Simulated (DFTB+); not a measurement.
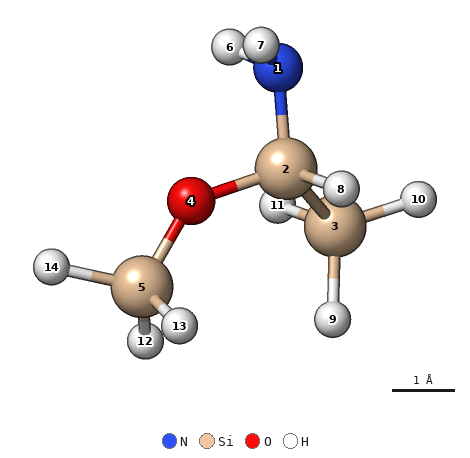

Figure 1. The structure as given in the input (ball-and-stick view, seen at a tilt; atoms are numbered from 1 in the order of the input). Bond lengths as drawn: H–N 1.04 to 1.05 Å, H–Si 1.43 to 1.52 Å, N–Si 1.64 Å, O–Si 1.61 to 1.68 Å and Si–Si 2.35 Å.

# Si3NH9O: geometry relaxation (part 1 of 3)

Si3NH9O, SMILES N[SiH]([SiH3])O[SiH3], computed with GFN2-xTB, R-SCC, dispersion built in (DFTB+ 25.1).

The geometry: force field.

### Input file (dftb_in.hsd)
```
Geometry = GenFormat {
  14 C
  N Si O H
     1  1     -0.966300      1.814500     -1.055600
     2  2     -0.052600      0.486000     -0.780300
     3  2     -1.178600     -1.551200     -1.072200
     4  3      0.545500      0.722300      0.770100
     5  2      1.479400     -0.037500      1.845200
     6  4     -1.686400      1.966700     -0.309700
     7  4     -0.395700      2.686200     -0.995300
     8  4      1.144600      0.620100     -1.702300
     9  4     -0.218200     -2.655300     -0.681300
    10  4     -1.614000     -1.729400     -2.436300
    11  4     -2.329900     -1.631700     -0.123200
    12  4      0.987100     -1.387800      2.150500
    13  4      2.794400     -0.093700      1.278800
    14  4      1.477600      0.761700      3.140200
}
Driver = GeometryOptimisation {
  Optimiser = Rational {}
  MaxSteps = 200
  Convergence {
    GradElem = 0.003
  }
  AppendGeometries = Yes
}
Hamiltonian = xTB {
  Method = "GFN2-xTB"
  Charge = 0
  SCCTolerance = 1e-08
}
Analysis {
  PrintForces = Yes
}
Options {
  WriteResultsTag = Yes
}
ParserOptions {
  ParserVersion = 14
}
```

Run on 1 thread of AMD EPYC (Zen 3), 32 GiB of memory available, shared host.

Launch command:
```bash
dftb+ > dftb.out
```

### The program's output
```
|  DFTB+ development version (commit: a23bfb2)

Reading input file 'dftb_in.hsd'
Parser version: 14

--------------------------------------------------------------------------------

Processed input in HSD format written to 'dftb_pin.hsd'

Starting initialization...
--------------------------------------------------------------------------------
OpenMP threads:              1
Chosen random seed:          454989957
Current stacksize:           unlimited
Mode:                        Geometry optimisation relaxation
Self consistent charges:     Yes
SCC-tolerance:                 0.100000E-07
Max. scc iterations:                    100
Shell resolved Hubbard:      Yes
Spin polarisation:           No
Nr. of up electrons:            16.000000
Nr. of down electrons:          16.000000
Periodic boundaries:         No
Electronic solver:           Relatively robust
Mixer:                       Broyden mixer
Mixing parameter:                  0.200000
Nr. of chrg. vec. in memory:            100
Max. SCC-cycles:                        100
Max. nr. of geometry steps:             200
tblite library version:      0.3.0
-> parametrization:          GFN2-xTB
-> repulsion:                Yes
-> dispersion:               Yes
-> halogen bonding:          No
-> electrostatics:           Yes
   -> isotropic:             Yes
   -> anisotropic:           Yes
   -> third-order:           Yes
Electronic temperature:              0.950045E-03 H      0.258520E-01 eV
Initial charges:             Set automatically (system chrg:   0.000E+00)
Included shells:             N:  s, p
                            Si:  s, p, d
                             O:  s, p
                             H:  s
Extra options:
                             Mulliken analysis
                             Force calculation
Force type                   original

--------------------------------------------------------------------------------

***  Geometry step: 0

 iSCC Total electronic   Diff electronic      SCC error
    1   -0.16668404E+02    0.00000000E+00    0.12793064E+01
    2   -0.16900582E+02   -0.16668404E+02    0.83951379E+00
    3   -0.16982860E+02   -0.23217828E+00    0.34714902E+00
    4   -0.16975231E+02   -0.82277742E-01    0.33153967E+00
    5   -0.16995569E+02    0.76289741E-02    0.81065002E-01
    6   -0.16993867E+02   -0.20338823E-01    0.10740048E+00
    7   -0.16995291E+02    0.17026750E-02    0.33229069E-01
    8   -0.16995255E+02   -0.14245736E-02    0.19218281E-01
    9   -0.16995603E+02    0.35930784E-04    0.11427651E-01
   10   -0.16995750E+02   -0.34770847E-03    0.44096718E-02
   11   -0.16995813E+02   -0.14712474E-03    0.26219202E-02
   12   -0.16995820E+02   -0.62376988E-04    0.57592055E-03
   13   -0.16995816E+02   -0.78012777E-05    0.43630950E-03
   14   -0.16995815E+02    0.47458248E-05    0.20795199E-03
   15   -0.16995808E+02    0.98668983E-06    0.19378502E-03
   16   -0.16995808E+02    0.64241741E-05    0.68532397E-04
   17   -0.16995809E+02   -0.23366020E-06    0.27461375E-04
   18   -0.16995809E+02   -0.16277833E-06    0.50611100E-05
   19   -0.16995809E+02   -0.38701214E-06    0.28922249E-05
   20   -0.16995809E+02   -0.80117871E-07    0.12206085E-05
   21   -0.16995809E+02   -0.57131082E-08    0.31639977E-06
   22   -0.16995809E+02    0.80762312E-08    0.16861991E-06
   23   -0.16995809E+02    0.11839063E-09    0.46553819E-07
   24   -0.16995809E+02    0.80198248E-09    0.89435747E-08

Total Energy:                      -16.8617104809 H         -458.8305 eV
Extrapolated to 0K:                -16.8617104809 H         -458.8305 eV
Total Mermin free energy:          -16.8617104809 H         -458.8305 eV
Force related energy:              -16.8617104809 H         -458.8305 eV

total energy  -1.6861710E+01 H       energy change -1.6861710E+01 H
gradient norm  1.3794509E-01 H/a0    max. gradient  8.2561569E-02 H/a0
step length    0.0000000E+00 a0      max. step      0.0000000E+00 a0

--------------------------------------------------------------------------------

***  Geometry step: 1

 iSCC Total electronic   Diff electronic      SCC error
    1   -0.17001160E+02    0.00000000E+00    0.61089574E-01
    2   -0.17001538E+02   -0.53508388E-02    0.45873976E-01
    3   -0.17001845E+02   -0.37772731E-03    0.40074721E-01
    4   -0.17002245E+02   -0.30765746E-03    0.66170754E-02
    5   -0.17002309E+02   -0.39937791E-03    0.44142938E-02
    6   -0.17002321E+02   -0.64498705E-04    0.20647829E-02
    7   -0.17002304E+02   -0.12079703E-04    0.92043572E-03
    8   -0.17002298E+02    0.17180150E-04    0.44665343E-03
    9   -0.17002297E+02    0.56916478E-05    0.25856299E-03
   10   -0.17002297E+02    0.14185102E-05    0.14808841E-03
   11   -0.17002297E+02    0.22743006E-06    0.68388577E-04
   12   -0.17002297E+02    0.17922464E-06    0.29839056E-04
   13   -0.17002297E+02   -0.14054002E-06    0.17773579E-04
   14   -0.17002297E+02   -0.49139171E-07    0.41845230E-05
   15   -0.17002297E+02    0.52171757E-07    0.16305224E-05
   16   -0.17002297E+02    0.45570658E-09    0.58540302E-06
   17   -0.17002297E+02   -0.60921934E-09    0.13022003E-06
   18   -0.17002297E+02    0.72895041E-08    0.25871429E-07
   19   -0.17002297E+02   -0.90371799E-09    0.16615967E-07
   20   -0.17002297E+02   -0.14920687E-09    0.79982881E-08

Total Energy:                      -16.8718382722 H         -459.1061 eV
Extrapolated to 0K:                -16.8718382722 H         -459.1061 eV
Total Mermin free energy:          -16.8718382722 H         -459.1061 eV
Force related energy:              -16.8718382722 H         -459.1061 eV

total energy  -1.6871838E+01 H       energy change -1.0127791E-02 H
gradient norm  3.6502580E-02 H/a0    max. gradient  1.4447686E-02 H/a0
step length    1.3541554E-01 a0      max. step      8.1047607E-02 a0

--------------------------------------------------------------------------------

***  Geometry step: 2

 iSCC Total electronic   Diff electronic      SCC error
    1   -0.17004248E+02    0.00000000E+00    0.19444955E-01
    2   -0.17004282E+02   -0.19517376E-02    0.15802311E-01
    3   -0.17004358E+02   -0.33183504E-04    0.81543714E-02
    4   -0.17004411E+02   -0.76768118E-04    0.28480676E-02
    5   -0.17004415E+02   -0.52903611E-04    0.13175063E-02
    6   -0.17004412E+02   -0.32725657E-05    0.53223654E-03
    7   -0.17004408E+02    0.25626973E-05    0.40036318E-03
    8   -0.17004407E+02    0.39377951E-05    0.25084146E-03
    9   -0.17004407E+02    0.10490717E-05    0.11107083E-03
   10   -0.17004408E+02   -0.46280352E-06    0.40800642E-04
   11   -0.17004408E+02   -0.49403457E-07    0.21755995E-04
   12   -0.17004408E+02   -0.25187958E-07    0.35957576E-05
   13   -0.17004408E+02   -0.23562733E-06    0.25065584E-05
   14   -0.17004408E+02    0.14791048E-08    0.87746894E-06
   15   -0.17004408E+02    0.17126428E-07    0.28298378E-06
   16   -0.17004408E+02   -0.34681840E-08    0.68141962E-07
   17   -0.17004408E+02    0.88349950E-09    0.50176050E-07
   18   -0.17004408E+02    0.29487524E-11    0.14145064E-07
   19   -0.17004408E+02   -0.30452441E-09    0.25711701E-08

Total Energy:                      -16.8731964577 H         -459.1430 eV
Extrapolated to 0K:                -16.8731964577 H         -459.1430 eV
Total Mermin free energy:          -16.8731964577 H         -459.1430 eV
Force related energy:              -16.8731964577 H         -459.1430 eV

total energy  -1.6873196E+01 H       energy change -1.3581855E-03 H
gradient norm  2.5983817E-02 H/a0    max. gradient  1.0956261E-02 H/a0
step length    4.7625946E-02 a0      max. step      1.8166384E-02 a0

--------------------------------------------------------------------------------

***  Geometry step: 3

 iSCC Total electronic   Diff electronic      SCC error
    1   -0.17008185E+02    0.00000000E+00    0.32899719E-01
    2   -0.17008241E+02   -0.37771507E-02    0.27036564E-01
    3   -0.17008416E+02   -0.55815381E-04    0.11643214E-01
    4   -0.17008457E+02   -0.17513539E-03    0.45489690E-02
    5   -0.17008452E+02   -0.41357643E-04    0.22368744E-02
    6   -0.17008451E+02    0.51321466E-05    0.11357920E-02
    7   -0.17008447E+02    0.14511864E-05    0.76789930E-03
    8   -0.17008446E+02    0.35513730E-05    0.42908480E-03
    9   -0.17008447E+02    0.10574282E-05    0.19065374E-03
   10   -0.17008448E+02   -0.12348878E-05    0.57494826E-04
   11   -0.17008448E+02   -0.74434912E-06    0.32115297E-04
   12   -0.17008449E+02   -0.34030075E-06    0.78437809E-05
   13   -0.17008449E+02   -0.28767509E-06    0.45955669E-05
   14   -0.17008449E+02    0.11113279E-08    0.10870891E-05
   15   -0.17008449E+02    0.44100151E-07    0.38901917E-06
   16   -0.17008449E+02   -0.33903191E-08    0.10056775E-06
   17   -0.17008449E+02    0.74281559E-09    0.65781346E-07
   18   -0.17008449E+02   -0.17633184E-09    0.12852470E-07
   19   -0.17008449E+02   -0.41060488E-09    0.25443896E-08

Total Energy:                      -16.8745208794 H         -459.1791 eV
Extrapolated to 0K:                -16.8745208794 H         -459.1791 eV
Total Mermin free energy:          -16.8745208794 H         -459.1791 eV
Force related energy:              -16.8745208794 H         -459.1791 eV

total energy  -1.6874521E+01 H       energy change -1.3244217E-03 H
gradient norm  2.2221617E-02 H/a0    max. gradient  9.5413423E-03 H/a0
step length    8.8049101E-02 a0      max. step      3.3955577E-02 a0

--------------------------------------------------------------------------------

***  Geometry step: 4

 iSCC Total electronic   Diff electronic      SCC error
    1   -0.17011049E+02    0.00000000E+00    0.12342794E-01
    2   -0.17011076E+02   -0.26003241E-02    0.10640653E-01
    3   -0.17011192E+02   -0.26699441E-04    0.29578219E-02
    4   -0.17011215E+02   -0.11662011E-03    0.17888064E-02
    5   -0.17011211E+02   -0.23242484E-04    0.87923086E-03
    6   -0.17011210E+02    0.43822143E-05    0.48995908E-03
    7   -0.17011210E+02    0.98803978E-06    0.25776384E-03
    8   -0.17011210E+02   -0.58552356E-07    0.11365713E-03
    9   -0.17011211E+02   -0.16860491E-06    0.61532582E-04
   10   -0.17011212E+02   -0.29345951E-06    0.10677959E-04
   11   -0.17011212E+02   -0.90204716E-06    0.62998525E-05
   12   -0.17011212E+02   -0.91444168E-07    0.27298249E-05
   13   -0.17011212E+02    0.51893210E-07    0.15492736E-05
   14   -0.17011212E+02    0.11667687E-07    0.42222796E-06
   15   -0.17011212E+02    0.16641231E-08    0.14359332E-06
   16   -0.17011212E+02    0.24712996E-08    0.34571688E-07
   17   -0.17011212E+02    0.85755403E-10    0.16261464E-07
   18   -0.17011212E+02   -0.30318859E-09    0.93203656E-08

Total Energy:                      -16.8750956752 H         -459.1947 eV
Extrapolated to 0K:                -16.8750956752 H         -459.1947 eV
Total Mermin free energy:          -16.8750956752 H         -459.1947 eV
Force related energy:              -16.8750956752 H         -459.1947 eV

total energy  -1.6875096E+01 H       energy change -5.7479573E-04 H
gradient norm  2.2201092E-02 H/a0    max. gradient  7.9145398E-03 H/a0
step length    4.6678939E-02 a0      max. step      2.3879051E-02 a0

--------------------------------------------------------------------------------

***  Geometry step: 5

 iSCC Total electronic   Diff electronic      SCC error
    1   -0.17018804E+02    0.00000000E+00    0.38523640E-01
    2   -0.17018898E+02   -0.75928441E-02    0.33128753E-01
    3   -0.17019259E+02   -0.93249575E-04    0.94432912E-02
    4   -0.17019351E+02   -0.36140133E-03    0.59783509E-02
    5   -0.17019350E+02   -0.91972929E-04    0.19111162E-02
    6   -0.17019341E+02    0.10117279E-05    0.11634624E-02
    7   -0.17019341E+02    0.87341216E-05    0.70506904E-03
    8   -0.17019343E+02   -0.13277776E-06    0.34969497E-03
    9   -0.17019344E+02   -0.18276963E-05    0.13821646E-03
   10   -0.17019346E+02   -0.85550475E-06    0.40881479E-04
   11   -0.17019347E+02   -0.18649979E-05    0.18106847E-04
   12   -0.17019346E+02   -0.54443213E-06    0.88590683E-05
   13   -0.17019346E+02    0.54231514E-07    0.61919851E-05
   14   -0.17019346E+02    0.80773795E-07    0.16740473E-05
   15   -0.17019346E+02    0.92917464E-07    0.40158632E-06
   16   -0.17019346E+02    0.21832136E-09    0.12246283E-06
   17   -0.17019346E+02   -0.18685888E-08    0.98605707E-07
   18   -0.17019346E+02   -0.54793503E-09    0.17542577E-07
   19   -0.17019346E+02   -0.21220714E-09    0.46824660E-08

Total Energy:                      -16.8764551891 H         -459.2317 eV
Extrapolated to 0K:                -16.8764551891 H         -459.2317 eV
Total Mermin free energy:          -16.8764551891 H         -459.2317 eV
Force related energy:              -16.8764551891 H         -459.2317 eV

total energy  -1.6876455E+01 H       energy change -1.3595139E-03 H
gradient norm  2.1810687E-02 H/a0    max. gradient  7.1745260E-03 H/a0
step length    1.4006716E-01 a0      max. step      7.4328477E-02 a0

--------------------------------------------------------------------------------

***  Geometry step: 6
```

The DFTB+ run behind this (14 atoms in its input) took 0.74 s on one thread of AMD EPYC 7R43 (Zen 3). The machine was shared with other jobs.
